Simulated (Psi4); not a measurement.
# S2O (Disulfur monoxide): CAM-B3LYP/cc-pVTZ-DK (sfX2C, sweep point 2)

What is the vertical ionisation energy of S2O (Disulfur monoxide) at CAM-B3LYP/cc-pVTZ-DK (sfX2C, sweep point 2)? 

The results are computed with Psi4 1.11.

## 1. Starting point

The species is S2O (3 atoms), meant as a singlet with charge 0. SMILES: `O=S=S`. The shape is that of a PBE0-D4/def2-TZVP optimisation.

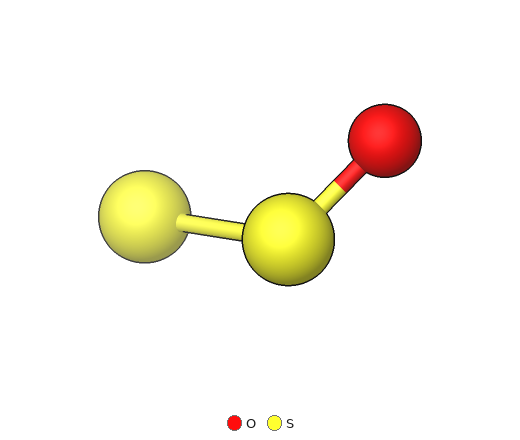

Viewed from a chosen angle; oxygen red, sulfur yellow.

## 2. A single-point energy at CAM-B3LYP/cc-pVTZ-DK (sfX2C, sweep point 2)

input.in reads:

```
memory 1600 mb

molecule geom {
  0 1
  O      0.451630     1.204020     0.493170
  S      0.529120    -0.205510     0.148940
  S     -0.980740    -0.998510    -0.642110
  symmetry c1
}

set basis cc-pVTZ-DK
set puream true
set scf_type pk
set dft_radial_points 99
set dft_spherical_points 590
set relativistic x2c

energy_value, wavefunction = energy('cam-b3lyp', return_wfn=True)
```

Run with:

```console
$ psi4 -n 1 input.in input.out
```

input.out:

```text
Psi4 1.11 release

Relativistic analytic gradients are not implemented yet, re-routing to finite differences.

   => Loading Basis Set <=

    Name: CC-PVTZ-DK
    Role: ORBITAL
    Keyword: BASIS

         ---------------------------------------------------------
                                   SCF
                              RKS Reference
                        1 Threads,   1525 MiB Core
         ---------------------------------------------------------

  ==> Geometry <==

    Molecular point group: c1
    Full point group: Cs

    Geometry (in Angstrom), charge = 0, multiplicity = 1:

       Center              X                  Y                   Z               Mass
    ------------   -----------------  -----------------  -----------------  -----------------
         O            0.718174649158     1.488314067106    -0.000000000000    15.994914619570
         S            0.666947105629     0.036195080010     0.000000000000    31.972071174400
         S           -1.026233876028    -0.780765436451     0.000000000000    31.972071174400

  Running in c1 symmetry.

  Rotational constants: A =      1.39751  B =      0.17021  C =      0.15173 [cm^-1]
  Rotational constants: A =  41896.19182  B =   5102.65532  C =   4548.66107 [MHz]
  Nuclear repulsion =  142.341724241183556

  Charge       = 0
  Multiplicity = 1
  Electrons    = 40
  Nalpha       = 20
  Nbeta        = 20

  ==> Algorithm <==

  SCF Algorithm Type is PK.
  DIIS enabled.
  MOM disabled.
  Fractional occupation disabled.
  Guess Type is SAD.
  Energy threshold   = 1.00e-06
  Density threshold  = 1.00e-06
  Integral threshold = 1.00e-12

  ==> Primary Basis <==

  Basis Set: CC-PVTZ-DK
    Blend: CC-PVTZ-DK
    Number of shells: 34
    Number of basis functions: 98
    Number of Cartesian functions: 113
    Spherical Harmonics?: true
    Max angular momentum: 3

  ==> DFT Potential <==

   => LibXC <=

    Version 7.1.2

   => Composite Functional: CAM-B3LYP <=

    CAM-B3LYP Hyb-GGA Exchange-Correlation Functional

    Deriv               =              1
    GGA                 =           TRUE
    Meta                =          FALSE

    Exchange Hybrid     =           TRUE
    MP2 Hybrid          =          FALSE

   => Exchange Functionals <=

    0.3500         Becke 88 [omega = 0.3300]
    0.4600   Short-range recipe for B88 functional - erf [omega = 0.3300]

   => Exact (HF) Exchange <=

    0.4600            HF,LR [omega = 0.3300]
    0.1900               HF

   => Correlation Functionals <=

    0.1900   Vosko, Wilk & Nusair (VWN5)
    0.8100   Lee, Yang & Parr

   => LibXC Density Thresholds  <==

    XC_HYB_GGA_XC_CAM_B3LYP:  1.00E-14

   => Molecular Quadrature <=

    Radial Scheme          =       TREUTLER
    Pruning Scheme         =           NONE
    Nuclear Scheme         =       TREUTLER

    Blocking Scheme        =         OCTREE
    BS radius alpha        =              1
    Pruning alpha          =              1
    Radial Points          =             99
    Spherical Points       =            590
    Total Points           =         162684
    Total Blocks           =           1268
    Max Points             =            256
    Max Functions          =             98
    Weights Tolerance      =       1.00E-15

   => Loading Basis Set <=

    Name: (CC-PVTZ-DK AUX)
    Role: DECON
    Keyword: BASIS_RELATIVISTIC

  ==> Integral Setup <==

  Using in-core PK algorithm.
   Calculation information:
      Number of atoms:                   3
      Number of AO shells:              34
      Number of primitives:            146
      Number of atomic orbitals:       113
      Number of basis functions:        98

      Integral cutoff                 1.00e-12
      Number of threads:                 1

  Performing in-core PK
  Using 35305578 doubles for integral storage.
  We computed 176802 shell quartets total.
  Whereas there are 177310 unique shell quartets.

  Computing range-separated integrals for PK
  We computed 176802 wK shell quartets total.
  Whereas there are 177310 wK unique shell quartets.

  ==> DiskJK: Disk-Based J/K Matrices <==

    J tasked:                  Yes
    K tasked:                  Yes
    wK tasked:                 Yes
    Omega:               3.300E-01
    Memory [MiB]:              729
    Schwarz Cutoff:          1E-12

  Cached 100.0% of DFT collocation blocks in 0.405 [GiB].

 OEINTS: Using relativistic (X2C) overlap, kinetic, and potential integrals.
         ------------------------------------------------------------
         Spin-Free X2C Integrals at the One-Electron Level (SFX2C-1e)
         ------------------------------------------------------------

  ==> X2C Options <==

    Computational Basis: CC-PVTZ-DK
    X2C Basis: (CC-PVTZ-DK AUX)
    The X2C Hamiltonian will be computed in the X2C Basis

    Comparing only 98 out of 160 elements of H_Dirac

    The 1-norm of |H_X2C - H_Dirac| is: 66.470988569616

    WARNING: The X2C and Dirac Hamiltonians have substatially different eigenvalues!
             This is probably caused by the recontraction of the basis set.

  Minimum eigenvalue in the overlap matrix is 2.3799829327E-03.
  Reciprocal condition number of the overlap matrix is 5.7467916500E-04.
    Using symmetric orthogonalization.

  ==> Pre-Iterations <==

  SCF Guess: Superposition of Atomic Densities via on-the-fly atomic UHF (no occupation information).

   -------------------------
    Irrep   Nso     Nmo
   -------------------------
     A         98      98
   -------------------------
    Total      98      98
   -------------------------

  ==> Iterations <==

                        Total Energy        Delta E     RMS |[F,P]|

   @RKS iter SAD:  -873.75273013603282   -8.73753e+02   0.00000e+00
   @RKS iter   1:  -873.71627959715784    3.64505e-02   6.75932e-03 ADIIS/DIIS
   @RKS iter   2:  -873.32375121070743    3.92528e-01   1.21593e-02 ADIIS/DIIS
   @RKS iter   3:  -873.85024291638865   -5.26492e-01   1.92263e-03 ADIIS/DIIS
   @RKS iter   4:  -873.86434092514332   -1.40980e-02   9.58421e-04 ADIIS/DIIS
   @RKS iter   5:  -873.86901975459807   -4.67883e-03   1.23410e-04 ADIIS/DIIS
   @RKS iter   6:  -873.86909840101157   -7.86464e-05   3.36823e-05 DIIS
   @RKS iter   7:  -873.86910491277695   -6.51177e-06   7.11840e-06 DIIS
   @RKS iter   8:  -873.86910544224122   -5.29464e-07   1.72796e-06 DIIS
   @RKS iter   9:  -873.86910549432741   -5.20862e-08   7.21074e-07 DIIS
  Energy and wave function converged.

  ==> Post-Iterations <==

   Electrons on quadrature grid:
      Ntotal   =   39.9999995927 ; deviation = -4.073e-07

    Orbital Energies [Eh]
    ---------------------

    Doubly Occupied:

       1A    -89.396743     2A    -89.264056     3A    -19.258360
       4A     -8.209850     5A     -8.092574     6A     -6.127708
       7A     -6.126472     8A     -6.121587     9A     -6.009746
      10A     -6.008751    11A     -6.002045    12A     -1.179008
      13A     -0.910645    14A     -0.685658    15A     -0.532746
      16A     -0.529100    17A     -0.528173    18A     -0.373465
      19A     -0.371684    20A     -0.345051

    Virtual:

      21A     -0.102193    22A      0.051833    23A      0.076728
      24A      0.228296    25A      0.257074    26A      0.264694
      27A      0.286540    28A      0.316108    29A      0.327108
      30A      0.341946    31A      0.359016    32A      0.374767
      33A      0.384368    34A      0.441427    35A      0.515675
      36A      0.532899    37A      0.566860    38A      0.628079
      39A      0.668704    40A      0.709937    41A      0.716371
      42A      0.766677    43A      0.908082    44A      0.973041
      45A      1.259824    46A      1.333730    47A      1.339221
      48A      1.414880    49A      1.461832    50A      1.478648
      51A      1.496856    52A      1.550368    53A      1.576057
      54A      1.587080    55A      1.613361    56A      1.620556
      57A      1.649644    58A      1.664009    59A      1.693629
      60A      1.703806    61A      1.707031    62A      1.727765
      63A      1.768487    64A      1.807902    65A      1.860271
      66A      1.869963    67A      1.900318    68A      1.955718
      69A      1.956664    70A      1.986974    71A      2.044178
      72A      2.051486    73A      2.263647    74A      2.409233
      75A      2.434689    76A      2.541857    77A      2.569420
      78A      2.622122    79A      2.682609    80A      2.886674
      81A      3.506028    82A      3.799616    83A      3.872246
      84A      4.506002    85A      5.170476    86A      5.174387
      87A      5.203433    88A      5.252211    89A      5.282849
      90A      5.428370    91A      5.502745    92A      5.668304
      93A      6.304126    94A      6.315121    95A      6.676680
      96A      6.708891    97A      6.948869    98A      8.927895

    Final Occupation by Irrep:
              A
    DOCC [    20 ]
    NA   [    20 ]
    NB   [    20 ]

  @RKS Final Energy:  -873.86910549432741

   => Energetics <=

    Nuclear Repulsion Energy =            142.3417242411835559
    One-Electron Energy =               -1488.5341121859696614
    Two-Electron Energy =                 518.1977691683001694
    DFT Exchange-Correlation Energy =     -45.8744867178414424
    Empirical Dispersion Energy =           0.0000000000000000
    VV10 Nonlocal Energy =                  0.0000000000000000
    Total Energy =                       -873.8691054943274139

Computation Completed

Properties will be evaluated at   0.000000,   0.000000,   0.000000 [a0]

Properties computed using the SCF density matrix

 Multipole Moments:

 ------------------------------------------------------------------------------------
     Multipole            Electronic (a.u.)      Nuclear  (a.u.)        Total (a.u.)
 ------------------------------------------------------------------------------------

 L = 1.  Multiply by 2.5417464519 to convert [e a0] to [Debye]
 Dipole X            :          0.1798008           -0.0060304            0.1737704
 Dipole Y            :         -0.5808371           -0.0124971           -0.5933342
 Dipole Z            :          0.0000000            0.0000000            0.0000000
 Magnitude           :                                                    0.6182569

 ------------------------------------------------------------------------------------

	total time  =         27 seconds =       0.45 minutes

    Psi4 run time: 0:00:27.48
```

Run time: 29 s. Hardware: 1 thread of Intel Xeon at 2.70GHz, shared host; peak memory 1.1 GiB.

(Part 1 of 2 ends here.)
